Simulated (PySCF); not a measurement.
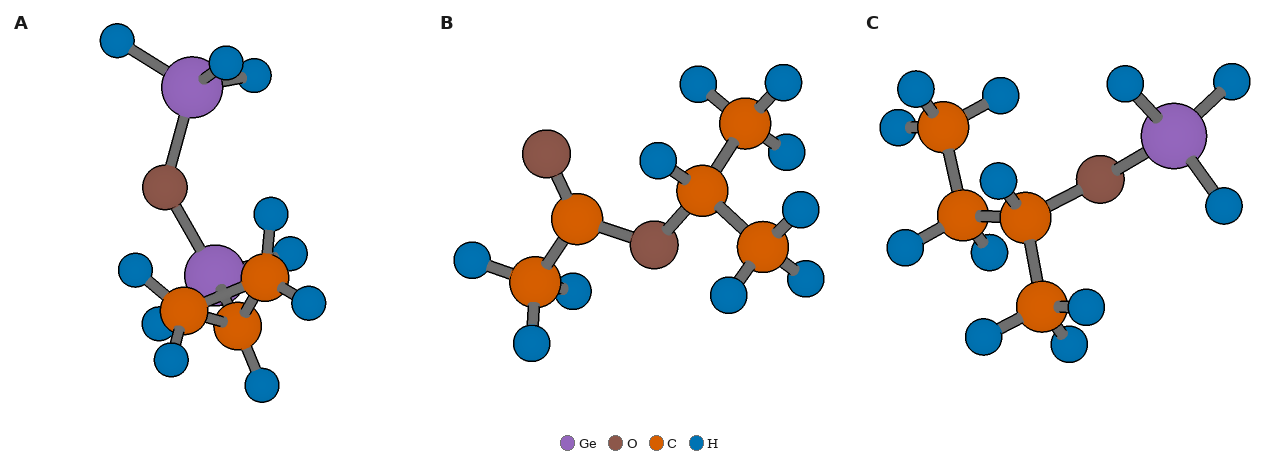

Source: calculation with PySCF.

```xyz
18
charge 0, multiplicity 1
C    -2.0397    0.4063    0.7751
C    -1.4931   -0.2360   -0.4873
C     0.0188   -0.4161   -0.4661
C     0.5329   -1.1014   -1.7220
O     0.6004    0.8628   -0.3116
Ge    2.2460    1.0618    0.3438
H    -3.1324    0.5265    0.7262
H    -1.8104   -0.2027    1.6650
H    -1.5905    1.3986    0.9241
H    -1.9586   -1.2224   -0.6527
H    -1.7444    0.3834   -1.3660
H     0.2720   -1.0507    0.4118
H     0.0699   -2.0915   -1.8509
H     1.6242   -1.2431   -1.6836
H     0.3015   -0.4884   -2.6069
H     2.3472    2.5520    0.6902
H     2.3813    0.1604    1.5893
H     3.3058    0.6697   -0.7064
```

**Which panel shows the molecule in this file?**

C. The file holds C4H12GeO, `CC[C@@H](C)[O][GeH3]`.

Timing: 3 timed runs behind this (inputs of 16 to 18 atoms) took 41 s to 4.4 min of wall time each, on one thread (processor not recorded).
